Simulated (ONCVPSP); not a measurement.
**An ONCV potential for Te, from input to tests**

Task: generate the file, and judge it by its errors in other configurations, its logarithmic derivatives, its ghosts and its cutoff.

Program: ONCVPSP 4.0.1. Reference atom: PBE, scalar-relativistic, spherical and spin-unpolarised. All values are calculated.

## 1. The atom and the settings

The settings as typed:

```
element                 : tellurium (Te, Z = 52)
type                    : optimised norm-conserving Vanderbilt (ONCV)
frozen core             : [Ar] 3d10
valence charge          : 24
reference configuration : 4s2 4p6 4d10 5s2 5p4
partial waves           : 4s+5s: rc 1.05 bohr, ncon 4, nbas 8, qcut 10 1/bohr, 2 projectors; 4p+5p: rc 1.45 bohr, ncon 4, nbas 8, qcut 10.3 1/bohr, 2 projectors; 4d: rc 1.35 bohr, ncon 4, nbas 9, qcut 10.1 1/bohr, 2 projectors, debl 0.5 Ha; f scattering state at 0.21 Ha: rc 1.20 bohr, ncon 4, nbas 7, qcut 8.7 1/bohr, 2 projectors, debl 2.8 Ha
local potential         : polynomial inside 1.05 bohr (lpopt 5, dvloc0 0 Ha)
core correction         : not asked for
```

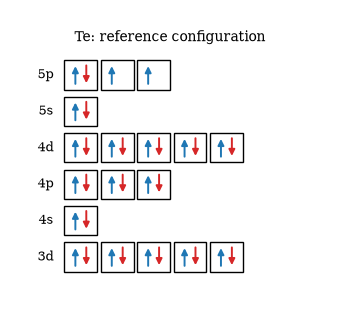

The outer shells as boxes. The arrows follow Hund's rule for the drawing; the calculation itself is spin-unpolarised.

## 2. Generating the potential

Input file Te.dat:

```
# ATOM AND REFERENCE CONFIGURATION
# atsym  z   nc   nv     iexc    psfile
  Te 52.00    6    5        4      upf
#
#   n    l    f
    1    0    2.00
    2    0    2.00
    2    1    6.00
    3    0    2.00
    3    1    6.00
    3    2   10.00
    4    0    2.00
    4    1    6.00
    4    2   10.00
    5    0    2.00
    5    1    4.00
#
# PSEUDOPOTENTIAL AND OPTIMIZATION
# lmax
    3
#
#   l,   rc,      ep,       ncon, nbas, qcut
    0    1.05    0.00    4    8   10.00
    1    1.45    0.00    4    8   10.30
    2    1.35    0.00    4    9   10.10
    3    1.20    0.21    4    7    8.70
#
# LOCAL POTENTIAL
# lloc, lpopt,  rc(5),   dvloc0
    4    5    1.05    0.00
#
# VANDERBILT-KLEINMAN-BYLANDER PROJECTORs
# l, nproj, debl
    0    2    2.10
    1    2    1.60
    2    2    0.50
    3    2    2.80
#
# MODEL CORE CHARGE
# icmod, fcfact, rcfact
    0    0.00    0.00
#
# LOG DERIVATIVE ANALYSIS
# epsh1, epsh2, depsh
   -8.00    5.00    0.04
#
# OUTPUT GRID
# rlmax, drl
    6.00    0.01
#
# TEST CONFIGURATIONS
# ncnf
    4
# nvcnf
#   n    l    f
    5
    4    0    2.00
    4    1    6.00
    4    2   10.00
    5    0    2.00
    5    1    3.00
#
    5
    4    0    2.00
    4    1    6.00
    4    2   10.00
    5    0    2.00
    5    1    2.00
#
    5
    4    0    2.00
    4    1    6.00
    4    2   10.00
    5    0    2.00
    5    1    1.00
#
    5
    4    0    2.00
    4    1    6.00
    4    2   10.00
    5    0    1.00
    5    1    4.00
#
```

Run with:

```
$ oncvpsp.x < Te.dat > Te.out
```

What the program wrote to Te.out (without the consistency checks and plot data):

```text
ONCVPSP  (Optimized Norm-Conservinng Vanderbilt PSeudopotential)
scalar-relativistic version 4.0.1

#   n    l    f        energy (Ha)
    1    0    2.00    -1.1623554E+03
    2    0    2.00    -1.7824669E+02
    2    1    6.00    -1.6000618E+02
    3    0    2.00    -3.5471808E+01
    3    1    6.00    -2.9543182E+01
    3    2   10.00    -2.0581524E+01
    4    0    2.00    -6.0411404E+00
    4    1    6.00    -4.2044566E+00
    4    2   10.00    -1.5307180E+00
    5    0    2.00    -5.5523108E-01
    5    1    4.00    -2.1877984E-01

Reference configufation results
  iterations    25
  all-electron total energy (Ha)   -6.79448158D+03

Begin loop to  construct optimized pseudo wave functions
and semi-local pseudopoentials for all angular momenta

Calculating optimized projector #   1

 for l=   0

    Fraction of norm inside rc  0.870451
    Optimizing pswf for qcut=  10.01 a_B^-1,  ecut=  50.10 Ha
    Residual kinetic energy error=  2.51D-04 Ha

    Energy error per electron        Cutoff
         Ha          eV             Ha
         0.01000     0.27211       37.45
         0.00100     0.02721       45.34
         0.00010     0.00272       90.55
         0.00001     0.00027      164.05

Calculating optimized projector #   2

 for l=   0

    Fraction of norm inside rc  0.056349
    Optimizing pswf for qcut=  10.01 a_B^-1,  ecut=  50.10 Ha
    Residual kinetic energy error=  1.43D-04 Ha

    Energy error per electron        Cutoff
         Ha          eV             Ha
         0.01000     0.27211       33.57
         0.00100     0.02721       43.09
         0.00010     0.00272       52.50
         0.00001     0.00027      117.58

Calculating optimized projector #   1

 for l=   1

    Fraction of norm inside rc  0.970847
    Optimizing pswf for qcut=  10.30 a_B^-1,  ecut=  52.99 Ha
    Residual kinetic energy error=  1.63D-08 Ha

    Energy error per electron        Cutoff
         Ha          eV             Ha
         0.01000     0.27211       23.12
         0.00100     0.02721       29.08
         0.00010     0.00272       34.45
         0.00001     0.00027       38.95

Calculating optimized projector #   2

 for l=   1

    Fraction of norm inside rc  0.074109
    Optimizing pswf for qcut=  10.30 a_B^-1,  ecut=  52.99 Ha
    Residual kinetic energy error=  1.70D-07 Ha

    Energy error per electron        Cutoff
         Ha          eV             Ha
         0.01000     0.27211       17.82
         0.00100     0.02721       23.52
         0.00010     0.00272       28.11
         0.00001     0.00027       32.64

WARNING wellstate: negative energy specified for n= 5 l=  2
WARNING scattering state with energy  0.25000000
WARNING will be used for the first projector

   Wellstate for l =  2  n =  5
     eigenvalue =   0.2500
     asymptotic potential =   0.7500
     half-point radius =  5.3357

Calculating optimized projector #   1

 for l=   2

    Fraction of norm inside rc  0.848143
    Optimizing pswf for qcut=  10.10 a_B^-1,  ecut=  51.04 Ha
    Residual kinetic energy error=  2.87D-05 Ha

    Energy error per electron        Cutoff
         Ha          eV             Ha
         0.01000     0.27211       35.33
         0.00100     0.02721       42.19
         0.00010     0.00272       47.95
         0.00001     0.00027       86.07

Calculating optimized projector #   2

 for l=   2

    Fraction of norm inside rc  0.032419
    Optimizing pswf for qcut=  10.10 a_B^-1,  ecut=  51.04 Ha
    Residual kinetic energy error=  4.99D-06 Ha

    Energy error per electron        Cutoff
         Ha          eV             Ha
         0.01000     0.27211       26.69
         0.00100     0.02721       36.21
         0.00010     0.00272       43.50
         0.00001     0.00027       49.35

   Wellstate for l =  3  n =  4
     eigenvalue =   0.2100
     asymptotic potential =   0.7100
     half-point radius = 13.3296

   Wellstate for l =  3  n =  5
     eigenvalue =   3.0100
     asymptotic potential =   3.5100
     half-point radius =  2.2737

Calculating optimized projector #   1

 for l=   3

    Fraction of norm inside rc  0.000664
    Optimizing pswf for qcut=   8.71 a_B^-1,  ecut=  37.90 Ha
    Residual kinetic energy error=  5.36D-05 Ha

    Energy error per electron        Cutoff
         Ha          eV             Ha
         0.01000     0.27211        1.47
         0.00100     0.02721       18.64
         0.00010     0.00272       34.10
         0.00001     0.00027       94.98

Calculating optimized projector #   2

 for l=   3

    Fraction of norm inside rc  0.261522
    Optimizing pswf for qcut=   8.71 a_B^-1,  ecut=  37.90 Ha
    Residual kinetic energy error=  1.44D-01 Ha

    Energy error per electron        Cutoff
         Ha          eV             Ha
         0.01000     0.27211       54.83
         0.00100     0.02721      115.00
         0.00010     0.00272      145.96
         0.00001     0.00027      199.08

Construct Vanderbilt / Kleinmman-Bylander projectors

B matrix Hermiticity error, ll=   0
   1   2    1.3261E-03

  Orthonormal projector coefficients  2.2564E+01  2.4811E+00

B matrix Hermiticity error, ll=   1
   1   2    6.3486E-04

  Orthonormal projector coefficients  7.6005E+00  1.2585E+00

B matrix Hermiticity error, ll=   2
   1   2    1.9390E-04

  Orthonormal projector coefficients -4.8326E+00 -1.0343E+00

B matrix Hermiticity error, ll=   3
   1   2    1.7616E-05

  Orthonormal projector coefficients -1.7064E+01 -6.3864E+00

Pseudoatom total energy -267.484933

Diagnostic tests using Vanderbilt-Kleinman-Bylander pseudopotentials
  1 or more projectors used as specified by nproj input data

   l    rcore       rmatch      e in        delta e   norm test  slope test

   0   1.0545065   1.0865236  -6.0411404  -0.0000024   1.0002938   1.0003097
   0   1.0545065   1.0865236  -0.5552311   0.0000410   1.0001543   1.0001245

   1   1.4565997   1.5008252  -4.2044566   0.0000089   1.0002724   1.0002602
   1   1.4565997   1.5008252  -0.2187798   0.0000112   1.0000598   1.0000439

   2   1.3557027   1.3968647  -1.5307180  -0.0000360   1.0002269   1.0002404
   2   1.3557027   1.3968647   0.2500000  -0.0000321   1.0004111   1.0004111

   3   1.2028316   1.2393522   0.2100000   0.0000569   1.0001462   1.0001462
   3   1.2028316   1.2393522   3.0100000   0.0000004   1.0004026   1.0004026

 Testing for bound ghosts
   n   l    E NL Schr. Eq   E Basis Diag.   E Cutoff

   1   0       -6.041143       -6.041138    237.03
   2   0       -0.555190       -0.387434    237.03

   2   1       -4.204448       -4.204447    143.92
   3   1       -0.218769       -0.156533    143.92

   3   2       -1.530754       -1.530659    241.71

 Testing for highly-localized positive-energy ghosts
       l    <radius>/rc     E Basis Diag.   E Cutoff

       0        0.877114       20.115727    237.03  WARNING - GHOST(+)

Test configuration 0

   n   l     f        eae           eps        diff
   1   0  2.0000-1162.35542702
   2   0  2.0000 -178.24669001
   2   1  6.0000 -160.00617970
   3   0  2.0000  -35.47180848
   3   1  6.0000  -29.54318162
   3   2 10.0000  -20.58152409
   4   0  2.0000   -6.04114043   -6.04114285   -2.43D-06
   4   1  6.0000   -4.20445660   -4.20444771    8.89D-06
   4   2 10.0000   -1.53071796   -1.53075394   -3.60D-05
   5   0  2.0000   -0.55523108   -0.55519005    4.10D-05
   5   1  4.0000   -0.21877984   -0.21876869    1.12D-05

    Total energies and differences
      AE_ref= -6.79448158D+03  AE_tst= -6.79448158D+03  dif=  0.00D+00
      PS_ref= -2.67484933D+02  PS_tst= -2.67484933D+02  dif= -1.48D-12
      PSP excitation error=  1.48D-12

Test configuration 1

   n   l     f        eae           eps        diff
   1   0  2.0000-1162.69189848
   2   0  2.0000 -178.58157394
   2   1  6.0000 -160.34125294
   3   0  2.0000  -35.80595409
   3   1  6.0000  -29.87734254
   3   2 10.0000  -20.91568308
   4   0  2.0000   -6.37386034   -6.37400887   -1.49D-04
   4   1  6.0000   -4.53702394   -4.53717261   -1.49D-04
   4   2 10.0000   -1.86233163   -1.86236005   -2.84D-05
   5   0  2.0000   -0.86152193   -0.86148050    4.14D-05
   5   1  3.0000   -0.50283714   -0.50282722    9.92D-06

    Total energies and differences
      AE_ref= -6.79448158D+03  AE_tst= -6.79412405D+03  dif=  3.58D-01
      PS_ref= -2.67484933D+02  PS_tst= -2.67127320D+02  dif=  3.58D-01
      PSP excitation error= -8.13D-05

Test configuration 2

   n   l     f        eae           eps        diff
   1   0  2.0000-1163.08063762
   2   0  2.0000 -178.96723614
   2   1  6.0000 -160.72726474
   3   0  2.0000  -36.19016583
   3   1  6.0000  -30.26158127
   3   2 10.0000  -21.29992836
   4   0  2.0000   -6.75512185   -6.75555191   -4.30D-04
   4   1  6.0000   -4.91791573   -4.91836806   -4.52D-04
   4   2 10.0000   -2.24124864   -2.24127054   -2.19D-05
   5   0  2.0000   -1.20225398   -1.20222778    2.62D-05
   5   1  2.0000   -0.81967105   -0.81967926   -8.22D-06

    Total energies and differences
      AE_ref= -6.79448158D+03  AE_tst= -6.79346532D+03  dif=  1.02D+00
      PS_ref= -2.67484933D+02  PS_tst= -2.66468418D+02  dif=  1.02D+00
      PSP excitation error= -2.51D-04

Test configuration 3

   n   l     f        eae           eps        diff
   1   0  2.0000-1163.51337061
   2   0  2.0000 -179.39520717
   2   1  6.0000 -161.15576470
   3   0  2.0000  -36.61586663
   3   1  6.0000  -30.68732196
   3   2 10.0000  -21.72568818
   4   0  2.0000   -7.17609758   -7.17696922   -8.72D-04
   4   1  6.0000   -5.33824560   -5.33917339   -9.28D-04
   4   2 10.0000   -2.65840698   -2.65843328   -2.63D-05
   5   0  2.0000   -1.56894548   -1.56896215   -1.67D-05
   5   1  1.0000   -1.16154976   -1.16160629   -5.65D-05

    Total energies and differences
      AE_ref= -6.79448158D+03  AE_tst= -6.79247682D+03  dif=  2.00D+00
      PS_ref= -2.67484933D+02  PS_tst= -2.65479633D+02  dif=  2.01D+00
      PSP excitation error= -5.41D-04

Test configuration 4

   n   l     f        eae           eps        diff
   1   0  2.0000-1162.74540939
   2   0  2.0000 -178.63425212
   2   1  6.0000 -160.39373646
   3   0  2.0000  -35.85937825
   3   1  6.0000  -29.93072976
   3   2 10.0000  -20.96902423
   4   0  2.0000   -6.42661614   -6.42669386   -7.77D-05
   4   1  6.0000   -4.58935865   -4.58940510   -4.65D-05
   4   2 10.0000   -1.91245868   -1.91245690    1.78D-06
   5   0  1.0000   -0.89020823   -0.89016794    4.03D-05
   5   1  4.0000   -0.52548160   -0.52546835    1.32D-05

    Total energies and differences
      AE_ref= -6.79448158D+03  AE_tst= -6.79376234D+03  dif=  7.19D-01
      PS_ref= -2.67484933D+02  PS_tst= -2.66765615D+02  dif=  7.19D-01
      PSP excitation error= -7.58D-05
```

Run time: 4.9 s. Hardware: 1 thread of Intel Xeon Platinum 8488C, shared host.

The projector energies used in the d channel were -1.531, 0.250 Ha; the program set a typed value aside.

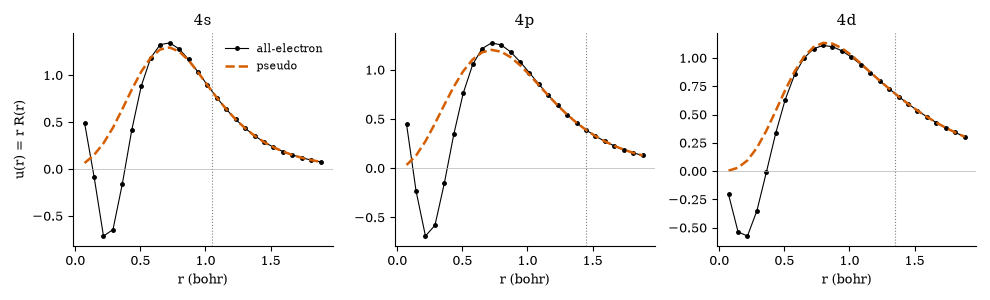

All-electron and pseudo partial waves (4s, 4p, 4d), with the matching radii dotted. The curves join 26 sampled radii, too few to resolve the innermost nodes.

## 3. Transferability, from the output's test configurations

Excitation and ionisation energies from 4s2 4p6 4d10 5s2 5p4, with the error of the potential.

```tsv
valence configuration	charge	ΔE all-electron (eV)	error AE − PS (meV)
4s2 4p6 4d10 5s2 5p3	+1	9.729	-2.2
4s2 4p6 4d10 5s2 5p2	+2	27.654	-6.8
4s2 4p6 4d10 5s2 5p1	+3	54.552	-15
4s2 4p6 4d10 5s1 5p4	+1	19.572	-2.1
```

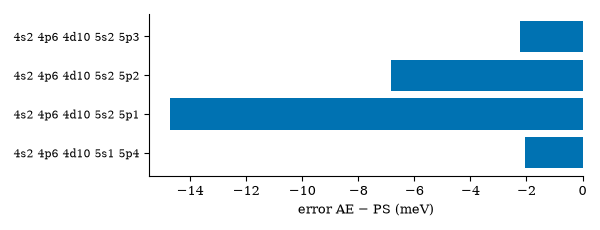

Error of the potential in each test configuration.

## 4. Logarithmic derivatives

Taken from the files of the generation run. The phase is arctan(r·R′/R) of the radial function R, unwrapped, with energies in Ha. A pole is an energy at which the radial function vanishes at the test radius. The pseudo phase is shifted by a multiple of π to meet the all-electron one at the reference energy. Levels narrower than the energy grid can be missing from the poles. The last column is the largest difference on the grid between −0.5 and +0.5 Ha.

| channel | radius (bohr) | reference (Ha) | poles AE | poles PS | window around the reference with phases within 0.05 rad (Ha) | largest difference near zero (rad) |
| --- | --- | --- | --- | --- | --- | --- |
| s | 1.07 | -0.56 | -3.78 | -3.78 | the whole range | 0.000 |
| p | 1.47 | -0.22 | -3.85 | -3.85 | the whole range | 0.000 |
| d | 1.37 | -1.53 | -0.47 | -0.47 | the whole range | 0.000 |
| f | 1.22 | 0.21 | 3.76 | 3.76 | the whole range | 0.000 |

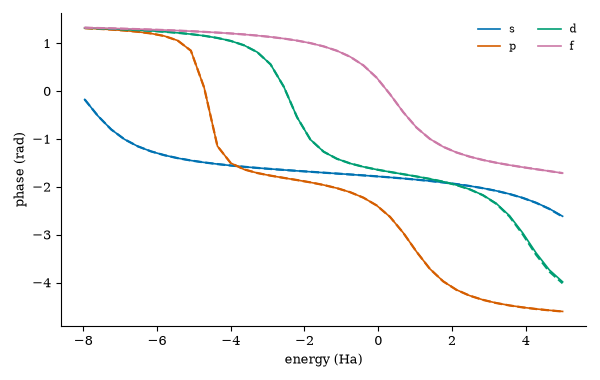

Phases by channel: all-electron solid, pseudo dashed.

## 5. Convergence and ghost test

From the same output: the cutoffs (Ha) at which the residual kinetic energy of the hardest occupied pseudo-wave falls to 1 and 0.1 mHa per electron are 45 Ha and 91 Ha.

The program's own ghost test: no bound ghost flagged; GHOST(+) flagged for s at 547.4 eV.

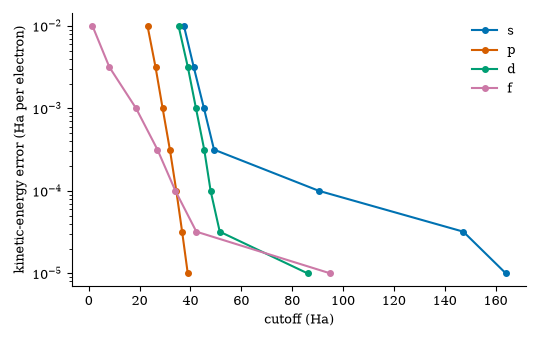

Convergence profile of the first projector's wave in each channel.

## 6. What came out

```
                                                quantity                              value
  cutoffs for 1 and 0.1 mHa per electron, occupied waves                    45 Ha and 91 Ha
                                            bound ghosts                         none found
                                          GHOST(+) flags                        s at 547 eV
                            largest test error (AE − PS)  -15 meV, for 4s2 4p6 4d10 5s2 5p1
largest phase difference near zero energy, channels read                          0.000 rad
                 projector energies reset by the program                d: -1.531, 0.250 Ha
```

In words: By total energies transferability is good: the largest error is 15 meV on 54.6 eV, for 4s2 4p6 4d10 5s2 5p1. It counts as hard, with 45 Ha needed at the looser tolerance. No bound ghost shows below the valence levels. Near zero energy the phases of the channels with partial waves agree within 0.001 rad. The program also flags highly localised states, GHOST(+) (s).
